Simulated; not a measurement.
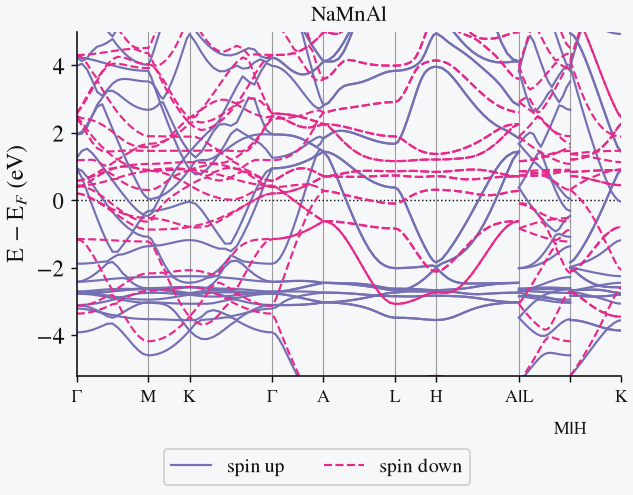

Write a caption that states what the plot shows.

Band structure of NaMnAl, space group P6_3/mmc (No. 194), 6 atoms in the cell. Level of theory: DFT PBE, scalar-relativistic, plane waves, PAW, spin-polarised, 12×12×8 k mesh, Gaussian smearing of 0.1 eV. Energies are counted from the Fermi level.

A metal: 4 spin-up and 3 spin-down bands cross the Fermi level along this path. Bands cross the Fermi level on every line of the path.

The structure is an invented one, so it need not be a known or stable phase.

The run behind this (6 atoms in its input, 2 SCF iterations) took 2.6 min of wall time on one thread of Arm Neoverse V1, with a peak memory of 0.85 GiB. The host was shared, so the time is rough. The program was a development build.
